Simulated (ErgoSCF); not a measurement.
**A workflow on SiH4S (sulfanylsilane)**

We compute the energy (KT2/6-31G*), then the energy (KT2/6-31G*), then a single-point energy (KT2/6-31G*) of SiH4S (sulfanylsilane). 

Program for the calculation: ErgoSCF 3.8.

2 further runs of the same task are left out: 1 that didn't finish, 1 set aside as unsound or not needed. Runs told in other sessions of the task aren't counted.

## (1) The structure to begin with

The species is SiH4S (6 atoms), meant as a singlet with charge 0. As SMILES, `[SiH3]S`. Geometry: relaxed at PBE0-D4/def2-TZVP.

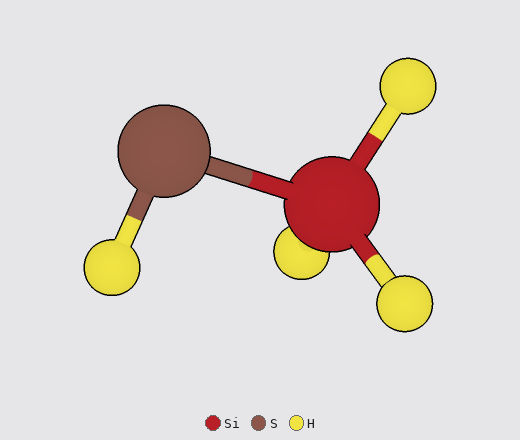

The structure, seen from a chosen angle (silicon red, sulfur brown, hydrogen yellow).

## (2) A single-point energy at KT2/6-31G(d) (spherical functions) (run 1)

Input file molecule.xyz:

```xyz
6
H4SSi
Si    -0.169800    -0.263400    -0.436000
S      0.907300    -0.012600     1.392800
H     -1.629800    -0.074300    -0.241600
H      0.108600    -1.658300    -0.852500
H      0.299800     0.681200    -1.481100
H      0.526100     1.263300     1.572300
```

Input file run.inp:

```
set_nthreads("env")
molecule "molecule.xyz"
scf.output_mulliken_pop = 1
scf.max_number_of_iterations = 70
XC.type = "GC2"
basis = "6-31G*"
scf.use_diagonalization = 1
tmpdir = "."
scf.convergence_threshold = 1e-06
charge = 0
run "KT2"
```

The basis set 6-31G* is read from a file made from the Basis Set Exchange's data (not shown).

On the command line:

```sh
$ ergo < run.inp
```

The log of the run:

```text
[...]
INDF Weighted mixed functional:
[...]
INSC Energy   1 =       -398.36611389690
[...]
INDE E_LUMO =         -0.02639384509
[...]
INSC Energy  16 =       -695.70949257724  ( diff     -0.000000000007390 )
[...]
RESC CONVERGED after  16 iterations.
RESC FINAL ENERGY:       -695.70949257724
[...]
INSC SCF: dipole_moment_x [atomic units] =      -0.31252299
INSC SCF: dipole_moment_y [atomic units] =       0.33211602
INSC SCF: dipole_moment_z [atomic units] =      -0.28540684
[...]
```

Wall time 4.5 s (1 thread of Arm Neoverse V2, shared host).

## (3) A single-point energy at KT2/6-31G(d) (spherical functions) (run 2)

molecule.xyz is that of step 2.

Edit run.inp of step 2 so:

```diff
@@ -4,3 +4,3 @@
 scf.max_number_of_iterations = 70
-XC.type = "GC2"
+XC.type = "LMG"
 basis = "6-31G*"
```

The basis set 6-31G* is read from a file made from the Basis Set Exchange's data (not shown).

On the command line:

```sh
$ ergo < run.inp
```

The log of the run:

```text
[...]
INDF Weighted mixed functional:
[...]
INSC Energy   1 =       -398.36607429874
[...]
INDE E_LUMO =         -0.02639449805
[...]
INSC Energy  16 =       -695.70947495635  ( diff     -0.000000000007731 )
[...]
RESC CONVERGED after  16 iterations.
RESC FINAL ENERGY:       -695.70947495635
[...]
INSC SCF: dipole_moment_x [atomic units] =      -0.31254922
INSC SCF: dipole_moment_y [atomic units] =       0.33210950
INSC SCF: dipole_moment_z [atomic units] =      -0.28545287
[...]
```

It took 4.2 s on 1 thread of Arm Neoverse V2, shared host.

## (4) The energy at KT2/6-31G(d) (spherical functions) (run 3)

molecule.xyz is that of step 3.

Edit run.inp of step 3 so:

```diff
@@ -4,3 +4,3 @@
 scf.max_number_of_iterations = 70
-XC.type = "LMG"
+XC.type = "Turbo"
 basis = "6-31G*"
```

The basis set 6-31G* is read from a file made from the Basis Set Exchange's data (not shown).

On the command line:

```sh
$ ergo < run.inp
```

The log of the run:

```text
[...]
INDF Weighted mixed functional:
[...]
INSC Energy   1 =       -398.36629722003
[...]
INDE E_LUMO =         -0.02639336437
[...]
INSC Energy  16 =       -695.70984576936  ( diff     -0.000000000008754 )
[...]
RESC CONVERGED after  16 iterations.
RESC FINAL ENERGY:       -695.70984576936
[...]
INSC SCF: dipole_moment_x [atomic units] =      -0.31252599
INSC SCF: dipole_moment_y [atomic units] =       0.33212101
INSC SCF: dipole_moment_z [atomic units] =      -0.28540755
[...]
```

Run time: 4.5 s. Hardware: 1 thread of Arm Neoverse V2, shared host.

## (5) What came out

```
                        quantity          value
 run 1, KT2/6-31G*: total energy  -695.70949 Eh
run 1, KT2/6-31G*: dipole moment         1.37 D
 run 2, KT2/6-31G*: total energy  -695.70947 Eh
 run 3, KT2/6-31G*: total energy  -695.70985 Eh
```

In words: Mulliken charges (run 3, KT2/6-31G*) run from -0.27 on S2 to +0.17 on Si1; they depend strongly on the basis.
